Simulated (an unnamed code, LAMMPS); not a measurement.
# Glassy 71SiO2-12Al2O3-8ZnO-8Li2O (mol %) (152 atoms): cheaper and dearer calculations compared, part 2 of 3

Aim: see how far forces, energy, pressure and gap of glassy 71SiO2-12Al2O3-8ZnO-8Li2O (mol %) (152 atoms) move when the settings change, and what each change costs. A setting counts as converged where the r.m.s. difference of forces stays under 1 % of the r.m.s. force.

unnamed code; Kohn-Sham DFT, PBE, PAW (set soft_2), plane waves.

The cell: 34 Si, 12 Al, 4 Zn, 8 Li and 94 O. The quench rate of 50 K/ps far exceeds what a furnace or splat quench reaches. The network of bonds at the start is that of the classical potential that made the cell. Only the Γ point is sampled in the main run, in a cell whose shortest periodic width is 12 Å.

So far. Step 4 (Cutoff 500 eV): Forces differ from the reference by 0.80 meV/Å r.m.s., 0.058 % of their size, well within a tolerance of 1 %; the energy by -3.2 meV/atom.

## Step 5: Cutoff 250 eV

A lower cutoff means fewer plane waves; the question is what that does to the forces. It goes from 420 to 250 eV.

The input, input.yaml:

```yaml
crystal:
  lattice:
    - [12.43255, 0.0, 0.0]
    - [0.0, 12.43255, 0.0]
    - [0.0, 0.0, 12.43255]
  atoms:
    [... the 152 atom lines of step 3 ...]
kpoints:
  mp_grid: { grid: [1, 1, 1] }
hamiltonian:
  xc: pbe
scf:
  occupations: { method: fixed }
output:
  forces: true
  stress: true
  populations: true
  dos:
    method: { smearing: { sigma: 0.1 } }
    de: 0.1
    projected: { site_lists: { Al: [Al], Li: [Li], O: [O], Si: [Si], Zn: [Zn] } }
  eigenvalues: true
basis:
  ecutwfc: "250 eV"
```

Run with:

```bash
$ dft run input.yaml --threads 4 --pin off --max-ram 8192MiB --backend cpu --events-out ev --progress --plain --runs-dir out
```

Numbers of over 12 decimals in the logs are rounded to 6 here.

The log of the run:

```text
Warning: basis.ecutwfc = 250 eV is below the records' recommended 420 eV, and the density's cutoff is lower with it unless basis.ecutrho_ratio is high enough to keep the records' density cutoff: compare with a run at a higher cutoff
[...]
Crystal: 152 atoms, lattice volume = 1921.678 Å³
Basis set: ecut = 250 eV, 17077 PW (Γ), exchange–correlation on 144×144×144 points (8 copies of the dense FFT grid, shifted against one another)
Bands: 556, of which v1, the nominal top of the filled ones, is band 404 counted from 1 (403 counted from 0)
Symmetry: 1 space group operations
[...]
k-points: 1
[...]
SCF iter   1: F=—  HF=-96289.906814 eV  |F-HF|=—  |Δ(HF+E_count)|=         —  Δρ=5.39e-2  dr2=1.77e1  ethr=1.77e-3  ⟨swp⟩=5.0  Hψ=2007  notcnv=0  defer=150
[...]
SCF iter  11: F=-96285.290199 eV  HF=-96285.290199 eV  |F-HF|=3.58e-9  |Δ(HF+E_count)|=   1.54e-8  Δρ=1.04e-6  dr2=2.49e-8  ethr=1.24e-11  ⟨swp⟩=18.0  Hψ=3304  notcnv=0
SCF 1 converged in 11 iterations: F = -96285.290199 eV  dr2 = 2.49e-8
[...]
SCF converged after 11 iterations
Free energy (F): -96285.290199 eV
[...]
Internal energy: -96285.290199 eV  (E = F + TS)
E sigma→0 (E₀):  -96285.290199 eV
Fermi energy:    3.592042 eV
[...]
--- Forces (eV/Å), atoms counted from 1 ---
  atom   1  Si     3.01943722     0.41356760    -0.84711656
  atom   2  Si    -3.55637889     1.10683189    -0.27583436
  atom   3  Si     1.47633606     1.59024796    -0.48403408
  atom   4  Si    -3.93446108     2.24768010     1.36759913
  atom   5  Si    -0.40078792     0.07147529     1.16521139
  atom   6  Si    -1.32289125     1.69009908     2.82947289
  atom   7  Si    -2.30570741     1.13388123     0.55385020
  atom   8  Si     2.61531208    -0.07689623     0.79278203
  atom   9  Si    -1.17098078     0.46278671    -0.14296110
  atom  10  Si     2.08540182    -2.04741141    -1.02223233
  atom  11  Si    -1.35210481     3.71023113     1.36408370
  atom  12  Si     2.89018740    -1.85341697    -1.06246072
  atom  13  Si     1.15474943    -0.08576602     1.70087881
  atom  14  Si     2.93237884     2.23004589    -0.84025649
[...]
atom 151  O      2.23532437     0.54583134     1.09493549
  atom 152  O     -0.27359644    -0.39060236    -0.77640718
  max |Σ_I F_I| component: 5.53e-4 eV/Å
--- Stress (GPa, compression-positive) ---
        8.420787       0.133146       0.206909
        0.133149       8.455372      -0.037391
        0.206916      -0.037395       8.997677
  P = ⅓ Tr σ = 8.6246 GPa (86.246 kbar)
--- Band table (eV) ---
[...]
--- Löwdin populations: 152 sites ---
  site symbol       q [e]
     0     Si      2.1937
     1     Si      2.1946
     2     Si      2.1570
[...]
151      O      6.8830
  spilling = 0.010332 (of n_electrons = 808.000000)
```

Wall time 73 s (4 threads of Arm Neoverse N1, shared host); peak memory 1.6 GiB; 3.7 min of CPU time.

The program notes that the cutoff lies under the one recommended for these potentials.

Forces differ from the reference by 160 meV/Å r.m.s., 12 % of their size, far over a tolerance of 1 %; the energy by +1251 meV/atom, the pressure by +2.6 GPa and the gap by -0.12 eV. The setting is coarser than the default on purpose.

## Step 6: K-mesh 2×2×2

A denser mesh tests the sampling of the Brillouin zone.

input.yaml, the sections that differ from step 5:

```yaml
kpoints:
  mp_grid: { grid: [2, 2, 2] }
output:
  forces: true
  stress: true
  populations: true
  dos:
    method: { smearing: { sigma: 0.15 } }
    de: 0.1
    projected: { site_lists: { Al: [Al], Li: [Li], O: [O], Si: [Si], Zn: [Zn] } }
  eigenvalues: true
# crystal, hamiltonian, scf: as in step 5
# basis: removed
```

The log of the run:

```text
[...]
Crystal: 152 atoms, lattice volume = 1921.678 Å³
Basis set: ecut = 420 eV, 37529 PW (Γ), exchange–correlation on 180×180×180 points (8 copies of the dense FFT grid, shifted against one another)
Bands: 556, of which v1, the nominal top of the filled ones, is band 404 counted from 1 (403 counted from 0)
Symmetry: 1 space group operations
[...]
k-points: 8
[...]
SCF iter   1: F=—  HF=-96475.432599 eV  |F-HF|=—  |Δ(HF+E_count)|=         —  Δρ=2.21e-3  dr2=1.62e-1  ethr=1.77e-3  ⟨swp⟩=5.0  Hψ=35537  notcnv=0  defer=1200
[...]
SCF iter   9: F=—  HF=-96475.415796 eV  |F-HF|=—  |Δ(HF+E_count)|=   4.05e-7  Δρ=2.85e-6  dr2=1.77e-7  ethr=1.72e-10  ⟨swp⟩=2.0  Hψ=9134  notcnv=0  defer=1186
SCF iter  10: F=-96475.415796 eV  HF=-96475.415796 eV  |F-HF|=2.73e-8  |Δ(HF+E_count)|=   3.60e-8  Δρ=1.58e-6  dr2=4.03e-8  ethr=1.24e-11  ⟨swp⟩=62.8  Hψ=43147  notcnv=0
SCF 1 converged in 10 iterations: F = -96475.415796 eV  dr2 = 4.03e-8
[...]
SCF converged after 10 iterations
Free energy (F): -96475.415796 eV
[...]
Internal energy: -96475.415796 eV  (E = F + TS)
E sigma→0 (E₀):  -96475.415796 eV
Fermi energy:    3.579314 eV
[...]
Σ components = -96475.415796   (vs F -96475.415796, Δ=0.00e0)
--- Forces (eV/Å), atoms counted from 1 ---
  atom   1  Si     3.18198313     0.33199408    -0.89444598
  atom   2  Si    -3.67967383     1.19244001    -0.23652007
  atom   3  Si     1.48069439     1.64554088    -0.43059011
  atom   4  Si    -4.16168068     2.39464289     1.46718619
[...]
atom 152  O     -0.08669413    -0.24465613    -0.70256896
  max |Σ_I F_I| component: 2.60e-5 eV/Å
--- Stress (GPa, compression-positive) ---
        5.885024       0.072471      -0.037895
        0.072473       5.744753       0.091117
       -0.037888       0.091115       6.548120
  P = ⅓ Tr σ = 6.0593 GPa (60.593 kbar)
--- Band table (eV; the first three rows and the last of 8) ---
[...]
--- Löwdin populations: 152 sites ---
  site symbol       q [e]
     0     Si      2.2308
     1     Si      2.2304
     2     Si      2.1932
[...]
151      O      6.8502
  spilling = 0.011845 (of n_electrons = 808.000000)
```

Elapsed: 24 min, on 4 threads; peak memory 6.8 GiB.

The program notes that it cut back its work space to fit the memory limit.

Forces differ from the reference by 1.2 meV/Å r.m.s., 0.088 % of their size, well within a tolerance of 1 %; the energy by -0.31 meV/atom. It took 24 min and 10 cycles; the reference's time can't be set against it, since the two runs asked for unlike analyses.

## Step 7: Functional PBEsol

PBEsol restores the gradient expansion of exchange for slowly varying densities and usually gives shorter bonds in solids than PBE.

This step: Kohn-Sham DFT, PBEsol, PAW (set soft_2), plane waves (unnamed code).

input.yaml, the sections that differ from step 6:

```yaml
kpoints:
  mp_grid: { grid: [1, 1, 1] }
hamiltonian:
  xc: pbesol
output:
  forces: true
  stress: true
  populations: intrinsic
  dos:
    method: { smearing: { sigma: 0.1 } }
    de: 0.1
    projected: { site_lists: { Al: [Al], Li: [Li], O: [O], Si: [Si], Zn: [Zn] } }
  eigenvalues: true
# crystal, scf: as in step 6
```

The log of the run:

```text
[...]
Crystal: 152 atoms, lattice volume = 1921.678 Å³
Basis set: ecut = 420 eV, 37529 PW (Γ), exchange–correlation on 180×180×180 points (8 copies of the dense FFT grid, shifted against one another)
Bands: 556, of which v1, the nominal top of the filled ones, is band 404 counted from 1 (403 counted from 0)
Symmetry: 1 space group operations
[...]
k-points: 1
[...]
SCF iter   1: F=—  HF=-95050.029423 eV  |F-HF|=—  |Δ(HF+E_count)|=         —  Δρ=1.20e-2  dr2=2.20e0  ethr=1.77e-3  ⟨swp⟩=4.0  Hψ=2167  notcnv=0  defer=150
[...]
SCF iter   9: F=—  HF=-95049.401506 eV  |F-HF|=—  |Δ(HF+E_count)|=   2.41e-6  Δρ=5.54e-6  dr2=6.30e-7  ethr=3.36e-10  ⟨swp⟩=2.0  Hψ=806  notcnv=0  defer=146
SCF iter  10: F=-95049.401506 eV  HF=-95049.401506 eV  |F-HF|=8.40e-8  |Δ(HF+E_count)|=   5.91e-7  Δρ=1.50e-6  dr2=6.48e-8  ethr=1.24e-11  ⟨swp⟩=18.0  Hψ=3754  notcnv=0
SCF 1 converged in 10 iterations: F = -95049.401506 eV  dr2 = 6.48e-8
[...]
SCF converged after 10 iterations
Free energy (F): -95049.401506 eV
[...]
Internal energy: -95049.401506 eV  (E = F + TS)
E sigma→0 (E₀):  -95049.401506 eV
Fermi energy:    3.465634 eV
[...]
Σ components = -95049.401506   (vs F -95049.401506, Δ=0.00e0)
--- Forces (eV/Å), atoms counted from 1 ---
  atom   1  Si     3.20035724     0.30244273    -0.93688960
  atom   2  Si    -3.64883501     1.22986971    -0.23866877
  atom   3  Si     1.47941732     1.62451122    -0.42994361
  atom   4  Si    -4.18630581     2.38993004     1.46545738
[...]
atom 152  O     -0.02090351    -0.22205032    -0.65492940
  max |Σ_I F_I| component: 1.06e-4 eV/Å
--- Stress (GPa, compression-positive) ---
        2.856299       0.029921      -0.022438
        0.029923       2.759586       0.081138
       -0.022434       0.081136       3.578983
  P = ⅓ Tr σ = 3.0650 GPa (30.650 kbar)
--- Band table (eV) ---
[...]
--- intrinsic populations: 152 sites ---
  site symbol       q [e]
     0     Si      2.2737
     1     Si      2.2734
     2     Si      2.2376
[...]
151      O      6.9225
  spilling = 0.000000 (of n_electrons = 808.000000)
```

Wall time 99 s (4 threads); peak memory 3.1 GiB.

Forces differ from the reference by 59 meV/Å r.m.s., 4.3 % of their size; the pressure by -3.0 GPa and the gap by -0.062 eV.

## Step 8: A changed input

A doubtful change is made on purpose, to see how the program answers.

This step: Kohn-Sham DFT, PBE, PAW (set soft_2), plane waves (unnamed code).

input.yaml, the sections that differ from step 7:

```yaml
hamiltonian:
  xc: pbe
scf:
  occupations: { method: fermi_dirac, width: 0.3 }
  n_extra_bands: 0
  max_iter: 75
output:
  forces: true
# crystal, kpoints: as in step 7
```

The log of the run:

```text
Error: inconsistent input (scf.n_extra_bands, scf.occupations.method): n_bands = 404 leaves no empty band above the 404 bands per channel that the deck's 808 electrons occupy, and the occupations search for the Fermi level (a smearing at a finite width, or tetrahedra): [...]
```

Elapsed: 0.08 s, on 4 threads; peak memory 0.083 GiB.

The run ended with an error.

The program's message: “Error: inconsistent input (scf.n_extra_bands, scf.occupations.method): n_bands = 404 leaves no empty band above the 404 bands per channel that the deck's 808 electrons occupy, and the occupations sear …”

The fault in the input: too few bands (scf.n_extra_bands = 0 and scf.occupations = {"method": "fermi_dirac", "width": 0.3}). The fix is to take out scf.n_extra_bands.

## Step 9: Other settings

Changed here: basis.xc_grid = 1, scf.mixing.algorithm = "anderson", scf.mixing.beta = 0.5, scf.mixing.ndim = 16, scf.occupations.method = "cold" and scf.occupations.width = 0.15.

input.yaml, the sections that differ from step 8:

```yaml
scf:
  occupations: { method: cold, width: 0.15 }
  mixing: { algorithm: anderson, beta: 0.5, ndim: 16 }
output:
  forces: true
  stress: true
  populations: intrinsic
  dos:
    method: { smearing: { sigma: 0.08 } }
    de: 0.1
    projected: { site_lists: { Al: [Al], Li: [Li], O: [O], Si: [Si], Zn: [Zn] } }
  eigenvalues: true
basis:
  xc_grid: 1
# crystal, kpoints, hamiltonian: as in step 8
```

The log of the run:

```text
[...]
Crystal: 152 atoms, lattice volume = 1921.678 Å³
Basis set: ecut = 420 eV, 37529 PW (Γ)
Bands: 556, of which v1, the nominal top of the filled ones, is band 404 counted from 1 (403 counted from 0)
Symmetry: 1 space group operations
[...]
k-points: 1
[...]
SCF iter   1: F=—  HF=-96475.371298 eV  |F-HF|=—  |Δ(HF+E_count)|=         —  Δρ=2.21e-3  dr2=1.61e-1  ethr=1.77e-3  ⟨swp⟩=6.0  Hψ=2586  notcnv=0  defer=62
[...]
SCF iter   9: F=—  HF=-96475.372551 eV  |F-HF|=—  |Δ(HF+E_count)|=   5.88e-7  S|Δr|=    0.00e0  Δρ=3.41e-6  dr2=1.94e-7  ethr=1.69e-10  ⟨swp⟩=2.0  Hψ=710  notcnv=0  defer=76  κ⁻¹=2.9e-7(r=8)
SCF iter  10: F=-96475.372551 eV  HF=-96475.372551 eV  |F-HF|=6.98e-10  |Δ(HF+E_count)|=   7.06e-8  S|Δr|=    0.00e0  Δρ=9.78e-7  dr2=2.10e-8  ethr=1.24e-11  ⟨swp⟩=18.0  Hψ=2885  notcnv=0
SCF 1 converged in 10 iterations: F = -96475.372551 eV  dr2 = 2.10e-8
[...]
SCF converged after 10 iterations
Stability not checked: this state was not tested for a lower state beside it, because cold or Methfessel-Paxton smearing, or corrected tetrahedra, fill the levels in a way that the test cannot read (fill_not_monotonic; see scf.lower_state_search)
Free energy (F): -96475.372551 eV
[...]
Internal energy: -96475.372551 eV  (E = F + TS)
E sigma→0 (E₀):  -96475.372551 eV
Fermi energy:    5.356719 eV
Step filling:    the computed levels leave a gap of 3.3447 eV = 22.3 smearing widths at the electron count; against every level under it full and every level over it empty, smearing changes F+E_penalty+E_count by +1.12e-56 meV and its σ→0 estimate by -5.87e-53 meV
[...]
Σ components = -96475.372551   (vs F -96475.372551, Δ=0.00e0)
--- Forces (eV/Å), atoms counted from 1 ---
  atom   1  Si     3.18227632     0.33328248    -0.89555862
  atom   2  Si    -3.67927581     1.19407069    -0.23509306
  atom   3  Si     1.48088961     1.64517611    -0.43038683
  atom   4  Si    -4.16360058     2.39430163     1.47004287
[...]
atom 152  O     -0.08554042    -0.24454888    -0.70449133
  max |Σ_I F_I| component: 1.24e-2 eV/Å
--- Stress (GPa, compression-positive) ---
        5.881653       0.071764      -0.037092
        0.071766       5.743710       0.091224
       -0.037086       0.091222       6.541492
  P = ⅓ Tr σ = 6.0556 GPa (60.556 kbar)
--- Band table (eV) ---
[...]
--- intrinsic populations: 152 sites ---
  site symbol       q [e]
     0     Si      2.2478
     1     Si      2.2474
     2     Si      2.2118
[...]
151      O      6.9369
  spilling = 0.000000 (of n_electrons = 808.000000)
```

It took 94 s on 4 threads; peak memory 2.9 GiB.

Forces differ from the reference by 0.6 meV/Å r.m.s., 0.044 % of their size, well within a tolerance of 1 %.

## Step 10: The ladder side by side

Differences are against the plane-wave reference (Kohn-Sham DFT, PBE, PAW (set soft_2), plane waves), whose r.m.s. force component is 1.38 eV/Å. Energies are set beside the reference only for runs with its functional, potentials and electron count. The program adds a Pulay correction for the finite basis to its stress, so pressure follows the cutoff otherwise than in a code without one. Times are for 4 threads of Arm Neoverse N1, shared host. The reference's time includes ELF and grids, which some other runs skip.

```csv
run,"Δ force, r.m.s. (meV/Å)",share of r.m.s. force (%),Δ energy (meV/atom),Δ pressure (GPa),Δ gap (eV),cycles,time,host memory (GiB)
reference,-,-,-,-,-,10,2.1 min,3.1
cutoff 500 eV,0.795,0.0578,-3.24,0.0138,0.0012,10,2.5 min,3.7
cutoff 250 eV,160,11.7,1251,2.57,-0.115,11,73 s,1.6
k-mesh 2×2×2,1.21,0.0879,-0.305,0.0045,-4.0e-4,10,24 min,6.8
functional PBEsol,59.2,4.30,-,-2.99,-0.0621,10,99 s,3.1
"basis.xc_grid = 1, scf.mixing.algorithm = "anderson", scf.mixing.beta = 0.5, scf.mixing.ndim = 16, scf.occupations.method = "cold" and scf.occupations.width = 0.15",0.6,0.0436,-0.021,9.0e-4,-1.0e-4,10,94 s,2.9
```

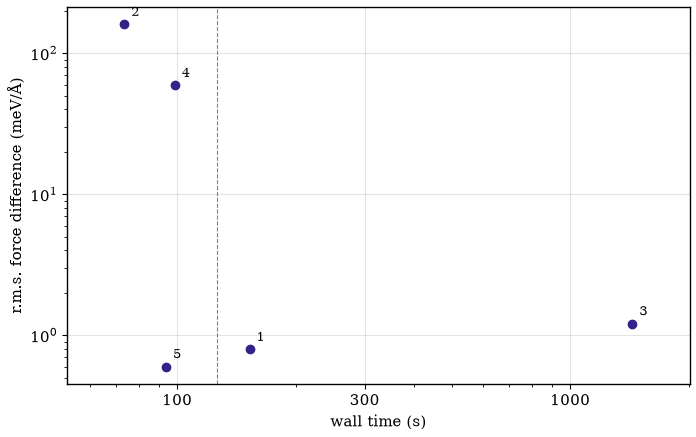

Force difference from the reference against wall time; the dashed line marks the reference's time. Points: 1 cutoff 500 eV; 2 cutoff 250 eV; 3 k-mesh 2×2×2; 4 functional PBEsol; 5 basis.xc_grid = 1, scf.mixing.algorithm = "anderson", scf.mixing.beta = 0.5, scf.mixing.ndim = 16, scf.occupations.method = "cold" and scf.occupations.width = 0.15.

(Part 2 of 3 ends here.)

[Logs are printed without paths, hosts, clocks, repeated set-up lines and the standing remarks that a program may print on its own settings, such as how far it seeks lower states.]

[Hosts, paths, dates, database ids (printed as entryN), source tags and the programs' standing remarks are cut or masked in the printed files.]
